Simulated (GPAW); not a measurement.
# Nb2CCl2 MXene monolayer: simulated STM images

Aim: Tersoff-Hamann images of Nb2CCl2 MXene monolayer at several biases.

Program: GPAW 26.7.0. Level of theory: GPAW, PAW setups; layer in a repeated cell with vacuum, relaxation of atoms and in-plane cell, in the first sound run; inputs show where later runs differ. Results are calculated unless marked as measured.

### 1. Set-up

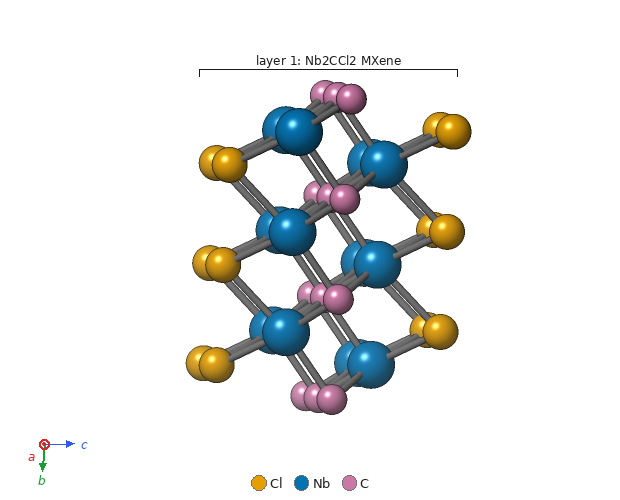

Start, viewed from the side, with the c axis across the page; chlorine orange, niobium blue, carbon pink. 2×3×1 cells are drawn. Some periodic images of atoms are drawn too.

The cell holds 5 atoms: 2 Cl, 2 Nb and 1 C. Its edges and angles: a = 3.151 Å, b = 3.151 Å, c = 23.905 Å, α = 90.0°, β = 90.0°, γ = 120.0°. Vacuum lies along c.

Structure file:

```cif
data_structure
_symmetry_space_group_name_H-M 'P 1'
_symmetry_Int_Tables_number 1
_cell_length_a 3.1506
_cell_length_b 3.1506
_cell_length_c 23.9046
_cell_angle_alpha 90.000
_cell_angle_beta 90.000
_cell_angle_gamma 120.000
_cell_volume 205.49
loop_
_atom_site_label
_atom_site_type_symbol
_atom_site_fract_x
_atom_site_fract_y
_atom_site_fract_z
_atom_site_occupancy
Cl1 Cl 0.33333 0.66667 0.37650 1
Nb2 Nb 0.66667 0.33333 0.44800 1
C3 C 0.00000 0.00000 0.50000 1
Nb4 Nb 0.33333 0.66667 0.55200 1
Cl5 Cl 0.66667 0.33333 0.62350 1
```

### 2. Relaxation

The atoms are relaxed first, since the surface dipole, and with it the work function, follows the positions of the outer layers.

run.py

```python
import json
import numpy as np
from ase import Atoms
from ase.filters import FrechetCellFilter
from ase.optimize import BFGS
from gpaw import GPAW, PW

slab = Atoms(
    ['Cl', 'Nb', 'C', 'Nb', 'Cl'],
    positions=[
        [-0.00000, 1.81899, 9.00000],
        [1.57529, 0.90949, 10.70918],
        [0.00000, 0.00000, 11.95232],
        [-0.00000, 1.81899, 13.19545],
        [1.57529, 0.90949, 14.90463]],
    cell=[[3.15058, 0.0, 0.0], [-1.57529, 2.72848, 0.0], [0.0, 0.0, 23.9046]],
    pbc=[True, True, True])

slab.calc = GPAW(mode=PW(600), xc='PBE', kpts={'size': (12, 12, 1), 'gamma': True},
                 occupations={'name': 'fermi-dirac', 'width': 0.05}, nbands='160%',
                 convergence={'density': 1e-05}, maxiter=200,
                 symmetry={'tolerance': 1e-3}, txt='slab.txt')
result = {}
# The in-plane cell is free; stress needs a cell that repeats along all three vectors
path = []
opt = BFGS(FrechetCellFilter(slab, mask=[1, 1, 0, 0, 0, 1]), maxstep=0.2)
opt.attach(lambda: path.append((slab.get_potential_energy(), slab.positions.tolist(), slab.get_forces().tolist())))
result['relaxed'] = bool(opt.run(fmax=0.02, steps=45))
result['path'] = path
result['cell'] = slab.cell.tolist()
print('in-plane lattice', slab.cell.cellpar().round(4)[[0, 1, 5]])
energy = slab.get_potential_energy()
fermi = slab.calc.get_fermi_level()
v = slab.calc.get_electrostatic_potential().mean((0, 1)) - fermi
n = slab.calc.get_pseudo_density().mean((0, 1))
L = slab.cell[2, 2]
z = np.arange(len(v)) * L / len(v)
low, high = slab.positions[:, 2].min(), slab.positions[:, 2].max()
below, above = np.interp([low - 6.8, high + 6.8], z, v)
slopes = [np.interp(x, z, np.gradient(v, z)) for x in (low - 6.8, high + 6.8)]
eps = np.array([[slab.calc.get_eigenvalues(k, s) for k in range(len(slab.calc.get_ibz_k_points()))]
                for s in range(slab.calc.get_number_of_spins())]) - fermi
top, bottom = eps[eps < 0].max(), eps[eps > 0].min()
dipole = slab.get_dipole_moment()[2]
print(f'energy {energy:.4f} eV, Fermi level {fermi:.4f} eV, dipole {dipole:.5f} e A')
print(f'potential 6.8 A off the faces, from the Fermi level: lower {below:.4f} eV, upper {above:.4f} eV')
print(f'slope of the potential there: lower {slopes[0]:.5f}, upper {slopes[1]:.5f} eV/A')
print(f'nearest levels on the mesh: {top:.4f} and {bottom:.4f} eV')
print('magnetic moment', round(slab.get_magnetic_moment(), 3))
result.update(energy=energy, fermi=fermi, dipole=dipole, below=below, above=above, slopes=slopes, edges=[top, bottom],
              z=z.tolist(), v=v.tolist(), n=n.tolist(), positions=slab.positions.tolist(),
              forces=slab.get_forces(apply_constraint=False).tolist(), moments=slab.get_magnetic_moments().tolist())
json.dump(result, open('result.json', 'w'))
```

The run is started by

```console
> OMP_NUM_THREADS=1 OPENBLAS_NUM_THREADS=1 python run.py
```

The program printed:

```text
Step          Energy          fmax
BFGS:    0      -37.805295        3.506903
BFGS:    1      -38.212837        2.271495
BFGS:    2      -38.422601        1.469116
BFGS:    3      -38.491757        0.953805
BFGS:    4      -38.544934        0.708547
BFGS:    5      -38.619413        0.647682
BFGS:    6      -38.647820        0.506078
BFGS:    7      -38.663123        0.404309
BFGS:    8      -38.676635        0.390790
BFGS:    9      -38.690910        0.269704
BFGS:   10      -38.698055        0.193952
BFGS:   11      -38.699557        0.070389
BFGS:   12      -38.699690        0.004083
in-plane lattice [  3.3226   3.3226 120.    ]
energy -38.6939 eV, Fermi level 0.7102 eV, dipole 0.00057 e A
potential 6.8 A off the faces, from the Fermi level: lower 4.1492 eV, upper 4.1473 eV
slope of the potential there: lower 0.00040, upper 0.00043 eV/A
nearest levels on the mesh: -0.1587 and 0.0274 eV
magnetic moment 0.0
```

Run time: 17 min. Hardware: 1 thread of Arm Neoverse V2, shared host; peak memory 0.51 GiB.

Numbers from this step:

```yaml
dipole_along_the_normal: 5.69e-4 e·Å
levels_nearest_the_fermi_level_on_the_mesh: -0.1587, 0.02735 eV from the Fermi level
```

The electrostatic potential energy of an electron (without an applied field's), less the Fermi level, planar mean oscillates, so the rows of the table below give means over windows of 1.79 Å about each position, cut where the curve ends. Its maxima inside the range that stand out by 2 % of the span (Å: eV): 9.8: -4.03, 11.6: -10.7, 12.3: -10.7, 14.1: -4.03. Its minima: 9.0: -17.9, 10.8: -21.2, 12.0: -13.1, 13.1: -21.2, 14.9: -17.9.

Table of electrostatic potential energy of an electron (without an applied field's), less the Fermi level, planar mean by z; means over each step:

```csv
z (Å),"electrostatic potential energy of an electron (without an applied field's), less the Fermi level, planar mean (eV)"
0.90,4.15
2.69,4.15
4.47,4.15
6.27,4.14
8.05,-0.129
9.84,-10.8
11.63,-14.2
13.43,-12.5
15.21,-6.39
17.00,4.05
18.79,4.15
20.59,4.15
22.38,4.15
```

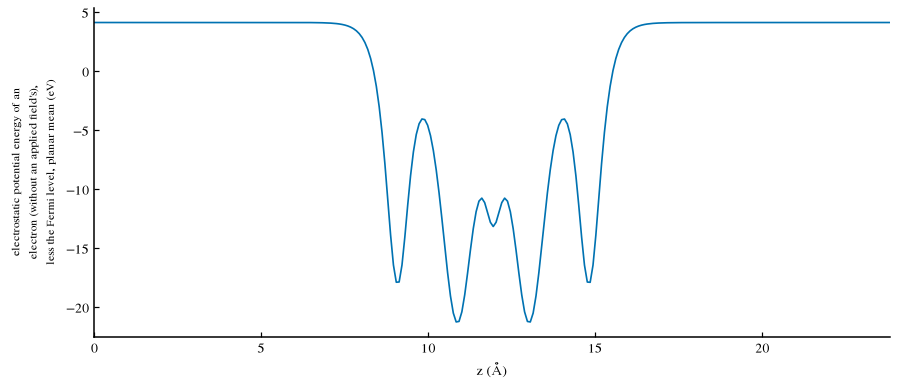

Electrostatic potential energy of an electron (without an applied field's), less the Fermi level, planar mean, plotted against z.

The pseudo valence density, planar mean oscillates, so the rows of the table below give means over windows of 1.54 Å about each position, cut where the curve ends. Its maxima inside the range that stand out by 2 % of the span (Å: e/Å³): 9.4: 0.525, 10.9: 1.29, 13.0: 1.29, 14.5: 0.525. Its minima: 10.1: 0.327, 12.0: 0.600, 13.8: 0.327.

The pseudo valence density, planar mean by z; means over each step:

```csv
z (Å),"pseudo valence density, planar mean (e/Å³)"
5.39,3.3e-5
6.93,0.00529
8.47,0.289
10.01,0.546
11.55,0.801
13.09,0.831
14.63,0.440
16.17,0.0766
17.71,4.4e-4
19.25,3.5e-6
```

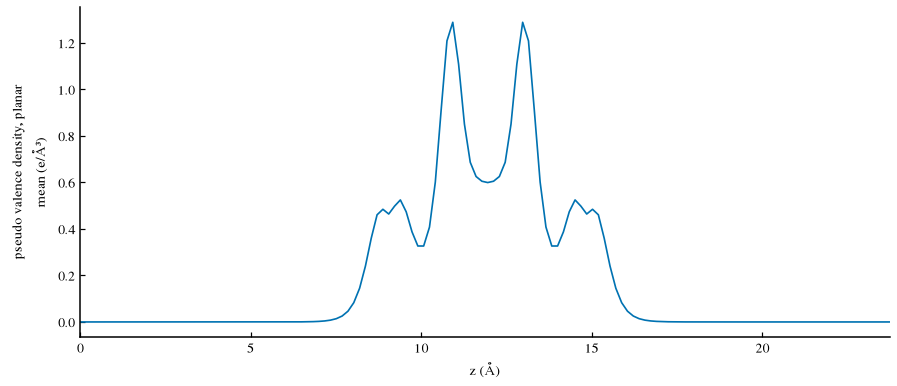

Pseudo valence density, planar mean against z.

The relaxation lowered the energy of the cell by 0.902 eV (energies extrapolated to zero smearing; the optimiser's log prints free energies). The largest force left on a free atom is 0.0041 eV/Å.

### 3. Plane waves, PBE

The work function is the vacuum plateau of the electrostatic potential less the Fermi level; a dipole layer lets the two faces have plateaus of their own.

This step: GPAW, PAW setups; slab in vacuum (GPAW 26.7.0).

The cell differs from the one that the last finished run ended in (c 23.905 → 23.739 Å).

run.py

```python
import json
import numpy as np
from ase import Atoms
from ase.dft.stm import STM
from gpaw import GPAW, PW

slab = Atoms(
    ['Cl', 'Nb', 'C', 'Nb', 'Cl'],
    positions=[
        [0.00000, 1.91831, 9.00000],
        [1.66131, 0.95915, 10.79493],
        [-0.00000, -0.00000, 11.86957],
        [-0.00000, 1.91831, 12.94421],
        [1.66131, 0.95915, 14.73914]],
    cell=[[3.32261, -0.0, 0.0], [-1.66131, 2.87747, 0.0], [0.0, 0.0, 23.7391]],
    pbc=[True, True, False])

slab.calc = GPAW(mode=PW(500), xc='PBE', kpts={'size': (12, 12, 1), 'gamma': True},
                 occupations={'name': 'fermi-dirac', 'width': 0.05}, nbands='160%',
                 convergence={'density': 1e-05}, maxiter=200,
                 poissonsolver={'dipolelayer': 'xy'},
                 symmetry={'tolerance': 1e-3}, txt='slab.txt')
result = {}
energy = slab.get_potential_energy()
fermi = slab.calc.get_fermi_level()
v = slab.calc.get_electrostatic_potential().mean((0, 1)) - fermi
n = slab.calc.get_pseudo_density().mean((0, 1))
L = slab.cell[2, 2]
z = np.arange(len(v)) * L / len(v)
low, high = slab.positions[:, 2].min(), slab.positions[:, 2].max()
below, above = np.interp([low - 6.8, high + 6.8], z, v)
slopes = [np.interp(x, z, np.gradient(v, z)) for x in (low - 6.8, high + 6.8)]
eps = np.array([[slab.calc.get_eigenvalues(k, s) for k in range(len(slab.calc.get_ibz_k_points()))]
                for s in range(slab.calc.get_number_of_spins())]) - fermi
top, bottom = eps[eps < 0].max(), eps[eps > 0].min()
dipole = slab.get_dipole_moment()[2]
print(f'energy {energy:.4f} eV, Fermi level {fermi:.4f} eV, dipole {dipole:.5f} e A')
print(f'potential 6.8 A off the faces, from the Fermi level: lower {below:.4f} eV, upper {above:.4f} eV')
print(f'slope of the potential there: lower {slopes[0]:.5f}, upper {slopes[1]:.5f} eV/A')
print(f'nearest levels on the mesh: {top:.4f} and {bottom:.4f} eV')
print('magnetic moment', round(slab.get_magnetic_moment(), 3))
result.update(energy=energy, fermi=fermi, dipole=dipole, below=below, above=above, slopes=slopes, edges=[top, bottom],
              z=z.tolist(), v=v.tolist(), n=n.tolist(), positions=slab.positions.tolist(),
              forces=slab.get_forces(apply_constraint=False).tolist(), moments=slab.get_magnetic_moments().tolist())

# Images need the states of the whole zone, up to time reversal
slab.calc = slab.calc.fixed_density(symmetry={'point_group': False}, txt='states.txt', nbands='280%',
                                    convergence={'bands': 'CBM+2.3'})
stm = STM(slab)
result['stm'] = []
for bias in [-1.5, 2.0]:
    height = high + 3.0
    current = stm.get_averaged_current(bias, height)
    x, y, h = stm.scan(bias, current)
    i, f = divmod(height / L * stm.ldos.shape[2], 1)
    I = abs((1 - f) * stm.ldos[:, :, int(i)] + f * stm.ldos[:, :, int(i) + 1])
    print(f'bias {bias} V: mean current at 3.0 A {current:.4e}, corrugation {np.ptp(h):.4f} A')
    result['stm'].append(dict(bias=bias, current=current, h=(h - high).tolist(), I=I.tolist()))
json.dump(result, open('result.json', 'w'))
```

The program printed:

```text
energy -38.6637 eV, Fermi level 0.7437 eV, dipole 0.00068 e A
potential 6.8 A off the faces, from the Fermi level: lower 4.1551 eV, upper 4.1424 eV
slope of the potential there: lower 0.00001, upper -0.00001 eV/A
nearest levels on the mesh: -0.1586 and 0.0273 eV
magnetic moment 0.0
bias -1.5 V: mean current at 3.0 A 1.0359e-05, corrugation 0.1773 A
bias 2.0 V: mean current at 3.0 A 9.7485e-05, corrugation 0.1256 A
```

Run time: 7 min. Hardware: 1 thread; peak memory 0.87 GiB.

Numbers from this step:

| Property | Result |
| --- | --- |
| dipole along the normal | 6.78e-4 e·Å |
| levels nearest the Fermi level on the mesh | -0.1586, 0.02729 eV from the Fermi level |
| upper work function | 4.142 eV |
| lower work function | 4.155 eV |
| corrugation -1.5 | 0.1773 Å |
| corrugation 2 | 0.1256 Å |

The electrostatic potential energy of an electron (without an applied field's), less the Fermi level, planar mean oscillates, so the rows of the table below give means over windows of 1.71 Å about each position, cut where the curve ends. Its maxima inside the range that stand out by 2 % of the span (Å: eV): 9.8: -4.00, 11.5: -10.8, 12.2: -10.8, 14.0: -4.01. Its minima: 9.0: -18.0, 10.8: -21.3, 11.9: -13.1, 12.9: -21.3, 14.7: -18.0.

Table of electrostatic potential energy of an electron (without an applied field's), less the Fermi level, planar mean by z; means over each step:

```csv
z (Å),"electrostatic potential energy of an electron (without an applied field's), less the Fermi level, planar mean (eV)"
0.85,4.15
2.56,4.16
4.28,4.16
5.98,4.15
7.70,2.43
9.41,-9.66
11.12,-15.3
12.82,-14.7
14.54,-9.04
16.25,3.26
17.96,4.14
19.66,4.14
21.38,4.14
23.09,4.14
```

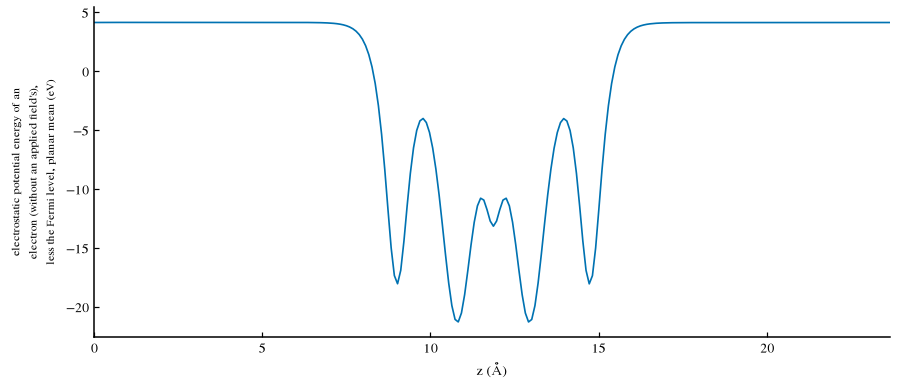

Electrostatic potential energy of an electron (without an applied field's), less the Fermi level, planar mean, plotted against z.

The pseudo valence density, planar mean oscillates, so the rows of the table below give means over windows of 1.52 Å about each position, cut where the curve ends. Its maxima inside the range that stand out by 2 % of the span (Å: e/Å³): 9.3: 0.525, 10.8: 1.29, 12.9: 1.29, 14.4: 0.525. Its minima: 9.9: 0.319, 12.0: 0.601, 13.9: 0.319.

The pseudo valence density, planar mean by z; means over each step:

```csv
z (Å),"pseudo valence density, planar mean (e/Å³)"
5.32,3.3e-5
6.84,0.00502
8.36,0.280
9.88,0.521
11.40,0.824
12.92,0.852
14.44,0.439
15.96,0.106
17.48,7.0e-4
19.00,5.6e-6
```

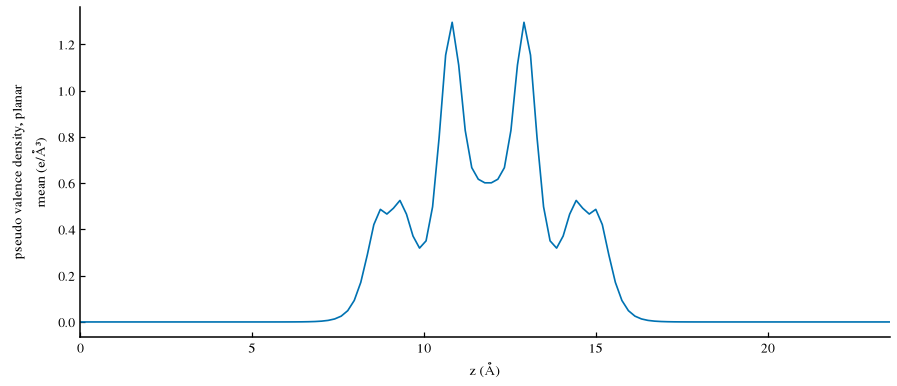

Pseudo valence density, planar mean against z.

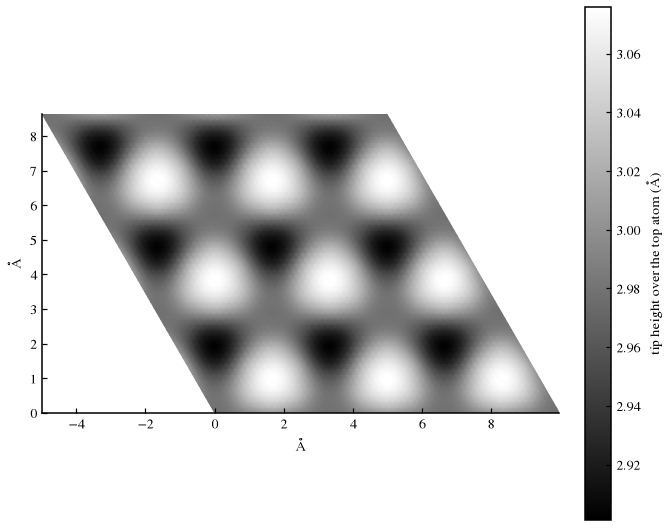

Tip height over the top atom over a1 and a2. Sample bias -1.5 V, constant current at the mean current 3.0 Å over the top atom. The cell is repeated, with its origin at the lower left corner.

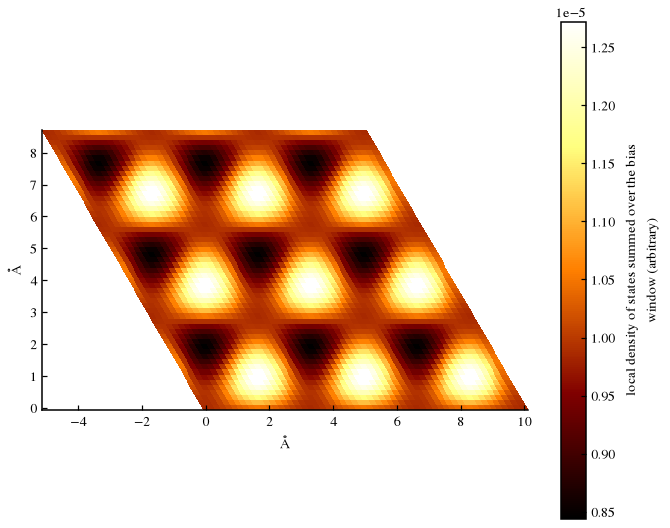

Local density of states summed over the bias window over a1 and a2. Sample bias -1.5 V, constant height 3.0 Å over the top atom. The cell is repeated, with its origin at the lower left corner.

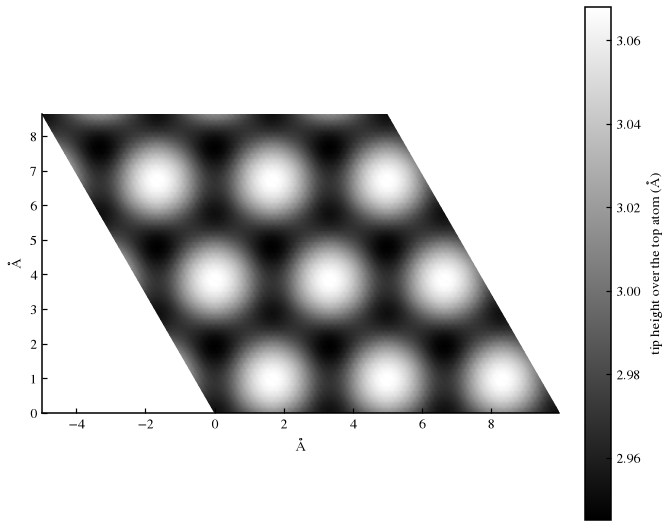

Tip height over the top atom over a1 and a2. Sample bias 2 V, constant current at the mean current 3.0 Å over the top atom. The cell is repeated, with its origin at the lower left corner.

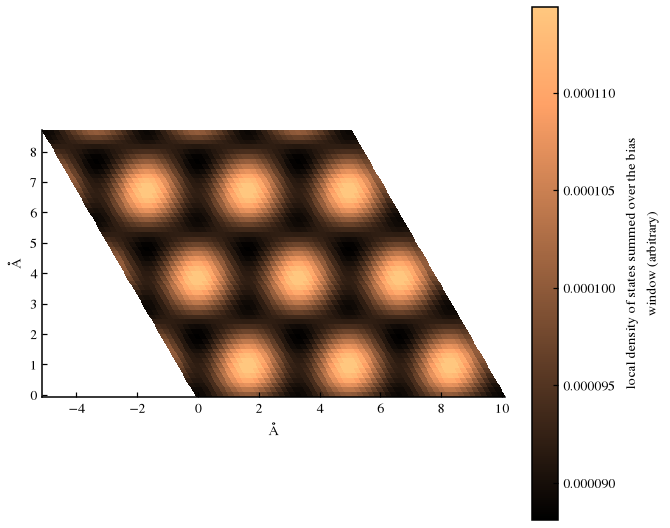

Local density of states summed over the bias window over a1 and a2. Sample bias 2 V, constant height 3.0 Å over the top atom. The cell is repeated, with its origin at the lower left corner.

The potential is flat to 8.1e-6 eV/Å where it is read, so the vacuum is wide enough.

### 4. Results

| Quantity | Value |
| --- | --- |
| work function, upper and lower face | 4.142 and 4.155 eV |
| dipole along the normal | 6.8e-4 e Å |
| corrugation at -1.5 V | 0.177 Å |
| corrugation at 2 V | 0.126 Å |

In words: The corrugation at constant current is largest at -1.5 V, where the tip height varies by 0.18 Å over the cell. Negative sample bias images filled states, positive bias empty ones. The images are of Tersoff-Hamann type: an s-wave tip, no tip-sample forces, heights closer than in a microscope. The starting lattice was a guess from atomic radii; the relaxation moved it by 5 %. The small printed dipole stands for a step of -13 meV from the lower to the upper face, and the probes find -13 meV; values this small are near the numerical noise of both. The layer's cell and atoms come from the relaxation; spin-orbit coupling and temperature are left out.

[Logs are printed without paths, hosts, clocks, repeated set-up lines and the standing remarks that a program may print on its own settings, such as how far it seeks lower states.]

[Hosts, paths, dates, database ids (printed as entryN), source tags and the programs' standing remarks are cut or masked in the printed files.]
